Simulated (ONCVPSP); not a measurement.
# An ONCV potential for osmium, from input to tests

Task: generate the file, and judge it by its errors in other configurations, its logarithmic derivatives, its ghosts and its cutoff.

Program: ONCVPSP 4.0.1. Reference atom: LDA (Perdew-Wang 92), scalar-relativistic, spherical and spin-unpolarised. All values are calculated.

## 1. Settings

The settings as typed:

```
element                 : osmium (Os, Z = 76)
type                    : optimised norm-conserving Vanderbilt (ONCV)
frozen core             : [Kr] 4d10
valence charge          : 30
reference configuration : 4f14 5s2 5p6 5d6 6s2
partial waves           : 5s+6s: rc 1.80 bohr, ncon 4, nbas 8, qcut 8.3 1/bohr, 2 projectors; 5p: rc 1.10 bohr, ncon 4, nbas 7, qcut 6.8 1/bohr, 2 projectors, debl 1.7 Ha; 5d: rc 1.95 bohr, ncon 4, nbas 8, qcut 8.5 1/bohr, 1 projector; 4f: rc 0.50 bohr, ncon 4, nbas 7, qcut 20.7 1/bohr, 2 projectors, debl 2.9 Ha
local potential         : polynomial inside 0.35 bohr (lpopt 4, dvloc0 -1 Ha)
core correction         : not asked for
```

An earlier all-electron run gives the scale for the radii.

All-electron outer shells of the reference configuration (LDA (PZ), scalar-relativistic, ld1.x):

| shell | level (eV) | outermost node (bohr) | outermost maximum (bohr) |
| --- | --- | --- | --- |
| 4d | -272.73 | 0.21 | 0.44 |
| 5s | -91.84 | 0.51 | 0.91 |
| 4f | -52.30 | – | 0.40 |
| 5p | -51.05 | 0.55 | 1.03 |
| 5d | -6.46 | 0.60 | 1.36 |
| 6s | -6.39 | 1.20 | 2.48 |
| 6p | -1.40 | 1.43 | 3.51 |

## 2. Generation

Input file Os.dat:

```
# ATOM AND REFERENCE CONFIGURATION
# atsym  z   nc   nv     iexc    psfile
  Os 76.00    9    5  -001012      upf
#
#   n    l    f
    1    0    2.00
    2    0    2.00
    2    1    6.00
    3    0    2.00
    3    1    6.00
    3    2   10.00
    4    0    2.00
    4    1    6.00
    4    2   10.00
    4    3   14.00
    5    0    2.00
    5    1    6.00
    5    2    6.00
    6    0    2.00
#
# PSEUDOPOTENTIAL AND OPTIMIZATION
# lmax
    3
#
#   l,   rc,      ep,       ncon, nbas, qcut
    0    1.80    0.00    4    8    8.30
    1    1.10    0.00    4    7    6.80
    2    1.95    0.00    4    8    8.50
    3    0.50    0.00    4    7   20.70
#
# LOCAL POTENTIAL
# lloc, lpopt,  rc(5),   dvloc0
    4    4    0.35   -1.00
#
# VANDERBILT-KLEINMAN-BYLANDER PROJECTORs
# l, nproj, debl
    0    2    3.10
    1    2    1.70
    2    1    1.90
    3    2    2.90
#
# MODEL CORE CHARGE
# icmod, fcfact, rcfact
    0    0.00    0.00
#
# LOG DERIVATIVE ANALYSIS
# epsh1, epsh2, depsh
   -5.00    5.00    0.04
#
# OUTPUT GRID
# rlmax, drl
    6.00    0.01
#
# TEST CONFIGURATIONS
# ncnf
    4
# nvcnf
#   n    l    f
    5
    4    3   14.00
    5    0    2.00
    5    1    6.00
    5    2    6.00
    6    0    1.00
#
    5
    4    3   14.00
    5    0    2.00
    5    1    6.00
    5    2    6.00
    6    0    0.00
#
    5
    4    3   14.00
    5    0    2.00
    5    1    6.00
    5    2    5.00
    6    0    0.00
#
    6
    4    3   14.00
    5    0    2.00
    5    1    6.00
    5    2    6.00
    6    0    0.00
    6    1    2.00
#
```

On the command line:

```
$ oncvpsp.x < Os.dat > Os.out
```

Output in Os.out (without the consistency checks and plot data):

```text
ONCVPSP  (Optimized Norm-Conservinng Vanderbilt PSeudopotential)
scalar-relativistic version 4.0.1

#   n    l    f        energy (Ha)
    1    0    2.00    -2.7128288E+03
    2    0    2.00    -4.7250989E+02
    2    1    6.00    -4.1157040E+02
    3    0    2.00    -1.0994365E+02
    3    1    6.00    -9.2054561E+01
    3    2   10.00    -7.2043577E+01
    4    0    2.00    -2.3176910E+01
    4    1    6.00    -1.7307624E+01
    4    2   10.00    -1.0022327E+01
    4    3   14.00    -1.9218142E+00
    5    0    2.00    -3.3749736E+00
    5    1    6.00    -1.8762239E+00
    5    2    6.00    -2.3746054E-01
    6    0    2.00    -2.3442202E-01

Reference configufation results
  iterations    27
  all-electron total energy (Ha)   -1.72440166D+04

Begin loop to  construct optimized pseudo wave functions
and semi-local pseudopoentials for all angular momenta

Calculating optimized projector #   1

 for l=   0

    Fraction of norm inside rc  0.979064
    Optimizing pswf for qcut=   8.30 a_B^-1,  ecut=  34.44 Ha
    Residual kinetic energy error=  4.65D-08 Ha

    Energy error per electron        Cutoff
         Ha          eV             Ha
         0.01000     0.27211       15.42
         0.00100     0.02721       20.77
         0.00010     0.00272       24.94
         0.00001     0.00027       28.13

Calculating optimized projector #   2

 for l=   0

    Fraction of norm inside rc  0.103559
    Optimizing pswf for qcut=   8.30 a_B^-1,  ecut=  34.44 Ha
    Residual kinetic energy error=  1.13D-07 Ha

    Energy error per electron        Cutoff
         Ha          eV             Ha
         0.01000     0.27211       12.98
         0.00100     0.02721       19.85
         0.00010     0.00272       24.92
         0.00001     0.00027       28.60

WARNING wellstate: negative energy specified for n= 6 l=  1
WARNING scattering state with energy  0.25000000
WARNING will be used for the first projector

   Wellstate for l =  1  n =  6
     eigenvalue =   0.2500
     asymptotic potential =   0.7500
     half-point radius =  3.5782

Calculating optimized projector #   1

 for l=   1

    Fraction of norm inside rc  0.468302
    Optimizing pswf for qcut=   6.80 a_B^-1,  ecut=  23.09 Ha
    Residual kinetic energy error=  1.87D-02 Ha

    Energy error per electron        Cutoff
         Ha          eV             Ha
         0.01000     0.27211       27.41
         0.00100     0.02721       98.91
         0.00010     0.00272      120.27
         0.00001     0.00027      142.96

Calculating optimized projector #   2

 for l=   1

    Fraction of norm inside rc  0.058568
    Optimizing pswf for qcut=   6.80 a_B^-1,  ecut=  23.09 Ha
    Residual kinetic energy error=  4.33D-03 Ha

    Energy error per electron        Cutoff
         Ha          eV             Ha
         0.01000     0.27211       18.18
         0.00100     0.02721       48.12
         0.00010     0.00272      150.42
         0.00001     0.00027      176.26

Calculating optimized projector #   1

 for l=   2

    Fraction of norm inside rc  0.653105
    Optimizing pswf for qcut=   8.51 a_B^-1,  ecut=  36.20 Ha
    Residual kinetic energy error=  6.95D-09 Ha

    Energy error per electron        Cutoff
         Ha          eV             Ha
         0.01000     0.27211       13.42
         0.00100     0.02721       18.11
         0.00010     0.00272       22.31
         0.00001     0.00027       26.15

   Wellstate for l =  3  n =  5
     eigenvalue =   0.9782
     asymptotic potential =   1.4782
     half-point radius =  3.7279

Calculating optimized projector #   1

 for l=   3

    Fraction of norm inside rc  0.497352
    Optimizing pswf for qcut=  20.74 a_B^-1,  ecut= 215.04 Ha
    Residual kinetic energy error=  3.97D-01 Ha

    Energy error per electron        Cutoff
         Ha          eV             Ha
         0.01000     0.27211      762.47
         0.00100     0.02721      874.67
         0.00010     0.00272     1344.91

Calculating optimized projector #   2

 for l=   3

    Fraction of norm inside rc  0.010059
    Optimizing pswf for qcut=  20.74 a_B^-1,  ecut= 215.04 Ha
    Residual kinetic energy error=  9.30D-03 Ha

    Energy error per electron        Cutoff
         Ha          eV             Ha
         0.01000     0.27211      212.93
         0.00100     0.02721      419.78
         0.00010     0.00272     1035.86
         0.00001     0.00027     1224.58

Construct Vanderbilt / Kleinmman-Bylander projectors

B matrix Hermiticity error, ll=   0
   1   2    4.8301E-04

  Orthonormal projector coefficients  5.1396E+01  3.4135E+00

B matrix Hermiticity error, ll=   1
   1   2    3.3666E-04

  Orthonormal projector coefficients  4.1440E+01  6.2676E+00

B matrix Hermiticity error, ll=   3
   1   2    5.6238E-04

  Orthonormal projector coefficients -5.2988E+02 -3.5595E+01

Pseudoatom total energy -445.824881

Diagnostic tests using Vanderbilt-Kleinman-Bylander pseudopotentials
  1 or more projectors used as specified by nproj input data

   l    rcore       rmatch      e in        delta e   norm test  slope test

   0   1.8018974   1.8566069  -3.3749736  -0.0000342   0.9996946   0.9996658
   0   1.8018974   1.8566069  -0.2344220   0.0000031   1.0000300   1.0000195

   1   1.1033051   1.1368039  -1.8762239  -0.0000276   1.0001937   1.0002716
   1   1.1033051   1.1368039   0.2500000   0.0000243   1.0005348   1.0005348

   2   1.9593038   2.0187925  -0.2374605  -0.0000012   0.9999996   1.0000068

   3   0.5009129   0.5161217  -1.9218142   0.0018193   1.0007587   1.0000128
   3   0.5009129   0.5161217   0.9781858   0.0000905   1.0015852   1.0015852

 Testing for bound ghosts
   n   l    E NL Schr. Eq   E Basis Diag.   E Cutoff

       0                      -67.853514     81.75  WARNING - GHOST(-)
   1   0       -3.375008       -3.374840     81.75
       0                       -3.036987     81.75  WARNING - GHOST(-)
   2   0       -0.234419       -0.208651     81.75

       1                      -35.346940    181.80  WARNING - GHOST(-)
   2   1       -1.876251       -1.873872    181.80

       2                      -15.157159     67.24  WARNING - GHOST(-)
   3   2       -0.237462       -0.235863     67.24

   4   3       -1.919995       -1.842016   1176.86

 Testing for highly-localized positive-energy ghosts
       l    <radius>/rc     E Basis Diag.   E Cutoff

Test configuration 0

   n   l     f        eae           eps        diff
   1   0  2.0000-2712.82878198
   2   0  2.0000 -472.50988726
   2   1  6.0000 -411.57039579
   3   0  2.0000 -109.94364875
   3   1  6.0000  -92.05456126
   3   2 10.0000  -72.04357728
   4   0  2.0000  -23.17690974
   4   1  6.0000  -17.30762397
   4   2 10.0000  -10.02232734
   4   3 14.0000   -1.92181420   -1.91999492    1.82D-03
   5   0  2.0000   -3.37497359   -3.37500784   -3.42D-05
   5   1  6.0000   -1.87622392   -1.87625148   -2.76D-05
   5   2  6.0000   -0.23746054   -0.23746179   -1.25D-06
   6   0  2.0000   -0.23442202   -0.23441895    3.07D-06

    Total energies and differences
      AE_ref= -1.72440166D+04  AE_tst= -1.72440166D+04  dif=  0.00D+00
      PS_ref= -4.45824881D+02  PS_tst= -4.45824881D+02  dif=  1.31D-12
      PSP excitation error= -1.31D-12

Test configuration 1

   n   l     f        eae           eps        diff
   1   0  2.0000-2713.12850269
   2   0  2.0000 -472.80742472
   2   1  6.0000 -411.86800208
   3   0  2.0000 -110.24155957
   3   1  6.0000  -92.35247278
   3   2 10.0000  -72.34130624
   4   0  2.0000  -23.47499715
   4   1  6.0000  -17.60569428
   4   2 10.0000  -10.32031533
   4   3 14.0000   -2.21979924   -2.21985072   -5.15D-05
   5   0  2.0000   -3.67327434   -3.67378755   -5.13D-04
   5   1  6.0000   -2.17515328   -2.17519772   -4.44D-05
   5   2  6.0000   -0.52925839   -0.52920205    5.63D-05
   6   0  1.0000   -0.49491513   -0.49497177   -5.66D-05

    Total energies and differences
      AE_ref= -1.72440166D+04  AE_tst= -1.72436544D+04  dif=  3.62D-01
      PS_ref= -4.45824881D+02  PS_tst= -4.45462542D+02  dif=  3.62D-01
      PSP excitation error= -1.48D-04

Test configuration 2

   n   l     f        eae           eps        diff
   1   0  2.0000-2713.46823949
   2   0  2.0000 -473.14418471
   2   1  6.0000 -412.20486468
   3   0  2.0000 -110.57849465
   3   1  6.0000  -92.68940984
   3   2 10.0000  -72.67804517
   4   0  2.0000  -23.81202933
   4   1  6.0000  -17.94269412
   4   2 10.0000  -10.65718904
   4   3 14.0000   -2.55653348   -2.55896066   -2.43D-03
   5   0  2.0000   -4.00949116   -4.01067334   -1.18D-03
   5   1  6.0000   -2.51123760   -2.51129014   -5.25D-05
   5   2  6.0000   -0.85362412   -0.85349121    1.33D-04

    Total energies and differences
      AE_ref= -1.72440166D+04  AE_tst= -1.72430195D+04  dif=  9.97D-01
      PS_ref= -4.45824881D+02  PS_tst= -4.44827352D+02  dif=  9.98D-01
      PSP excitation error= -4.62D-04

Test configuration 3

   n   l     f        eae           eps        diff
   1   0  2.0000-2713.97572430
   2   0  2.0000 -473.65345775
   2   1  6.0000 -412.71413070
   3   0  2.0000 -111.08503463
   3   1  6.0000  -93.19595587
   3   2 10.0000  -73.18511141
   4   0  2.0000  -24.31758603
   4   1  6.0000  -18.44822490
   4   2 10.0000  -11.16270542
   4   3 14.0000   -3.06097838   -3.06101921   -4.08D-05
   5   0  2.0000   -4.50592723   -4.50658532   -6.58D-04
   5   1  6.0000   -2.99804571   -2.99768709    3.59D-04
   5   2  5.0000   -1.29723281   -1.29694573    2.87D-04

    Total energies and differences
      AE_ref= -1.72440166D+04  AE_tst= -1.72419480D+04  dif=  2.07D+00
      PS_ref= -4.45824881D+02  PS_tst= -4.43755883D+02  dif=  2.07D+00
      PSP excitation error= -4.47D-04

Test configuration 4

   n   l     f        eae           eps        diff
   1   0  2.0000-2712.95330309
   2   0  2.0000 -472.63226164
   2   1  6.0000 -411.69271696
   3   0  2.0000 -110.06676472
   3   1  6.0000  -92.17765692
   3   2 10.0000  -72.16647088
   4   0  2.0000  -23.30036646
   4   1  6.0000  -17.43105320
   4   2 10.0000  -10.14565326
   4   3 14.0000   -2.04510942   -2.04724340   -2.13D-03
   5   0  2.0000   -3.49840204   -3.49938146   -9.79D-04
   5   1  6.0000   -1.99968626   -1.99978104   -9.48D-05
   5   2  6.0000   -0.35026495   -0.35015977    1.05D-04
   6   1  2.0000   -0.10857717   -0.10858511   -7.95D-06

    Total energies and differences
      AE_ref= -1.72440166D+04  AE_tst= -1.72436260D+04  dif=  3.91D-01
      PS_ref= -4.45824881D+02  PS_tst= -4.45434159D+02  dif=  3.91D-01
      PSP excitation error= -1.76D-04
```

Wall time 5.6 s (1 thread of AMD EPYC 9R45, shared host).

The projector energies used in the p channel were -1.876, 0.250 Ha; the program set a typed value aside.

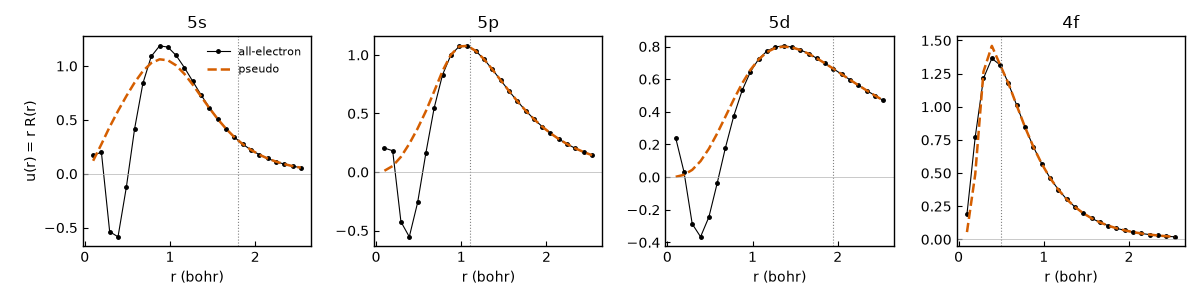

Bound waves of the atom and their pseudo partners (5s, 5p, 5d, 4f), with the matching radii dotted. The curves join 26 sampled radii, too few to resolve the innermost nodes.

## 3. Transferability, from the output's test configurations

Excitation and ionisation energies from 4f14 5s2 5p6 5d6 6s2, with the error of the potential.

```tsv
valence configuration	charge	ΔE all-electron (eV)	error AE − PS (meV)
4f14 5s2 5p6 5d6 6s1	+1	9.856	-4.0
4f14 5s2 5p6 5d6 6s0	+2	27.132	-13
4f14 5s2 5p6 5d5 6s0	+3	56.288	-12
4f14 5s2 5p6 5d6 6s0 6p2	0	10.627	-4.8
```

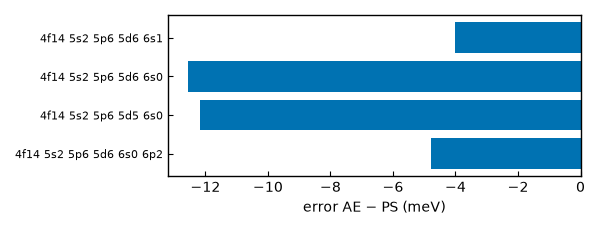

Error of the potential in each test configuration.

## 4. Logarithmic derivatives

Taken from the files of the generation run. The phase is arctan(r·R′/R) of the radial function R, unwrapped, with energies in Ha. A pole is an energy at which the radial function vanishes at the test radius. The pseudo phase is shifted by a multiple of π to meet the all-electron one at the reference energy. Levels narrower than the energy grid can be missing from the poles. The last column is the largest difference on the grid between −0.5 and +0.5 Ha.

```tsv
channel	radius (bohr)	reference (Ha)	poles AE	poles PS	window around the reference with phases within 0.05 rad (Ha)	largest difference near zero (rad)
s	1.82	-0.23	-3.17, 4.67	-3.18, -3.00, 4.69	above -3.0	0.001
p	1.12	-1.88	4.47	4.42	the whole range	0.000
d	1.98	-0.24	0.60	0.59	below 2.1	0.001
f	0.51	-1.92	none	none	the whole range	0.000
```

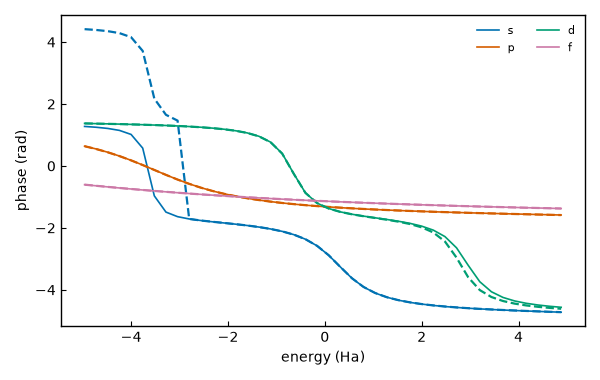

All-electron (solid) and pseudo (dashed) phases against energy.

## 5. Convergence and ghost test

Read off the output, the cutoffs (Ha) at which the residual kinetic energy of the hardest occupied pseudo-wave falls to 1 and 0.1 mHa per electron: 875 Ha and 1345 Ha.

The program's own ghost test: GHOST(-) flagged for s at -1846.4 eV, s at -82.6 eV, p at -961.8 eV, d at -412.4 eV; no localised positive-energy state flagged.

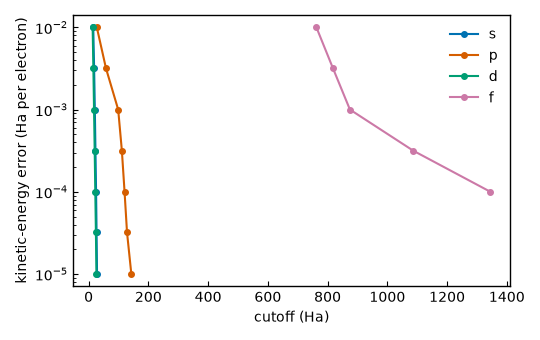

Convergence profile of the first projector's wave in each channel.

## 6. Outcome

```
                                                quantity                                                               value
  cutoffs for 1 and 0.1 mHa per electron, occupied waves                                                  875 Ha and 1345 Ha
                                            bound ghosts  s at -1846.39 eV, s at -82.64 eV, p at -961.84 eV, d at -412.45 eV
                                          GHOST(+) flags                                                  none at low energy
                       largest miss of a reference level                                                         50 meV (4f)
                            largest test error (AE − PS)                                   -13 meV, for 4f14 5s2 5p6 5d6 6s0
largest phase difference near zero energy, channels read                                                           0.001 rad
                 projector energies reset by the program                                                 p: -1.876, 0.250 Ha
```

It has a bound ghost (s, p, d), a state that the atom doesn't have, and that rules the file out. Already in the reference configuration the 4f level is off by 50 meV. The worst unpolarised test, 4f14 5s2 5p6 5d6 6s0, is off by 13 meV on 27.1 eV; by total energies transferability rates as good. Atomic tests can pass in spite of a ghost, since they solve only for the levels asked. It counts as very hard, with 875 Ha needed at the looser tolerance. At the looser tolerance the 4f wave is the slowest; 5p needs 99 Ha. Near zero energy the phases of the channels with partial waves agree within 0.001 rad. These are tests on the free atom; a crystal test is still owed.
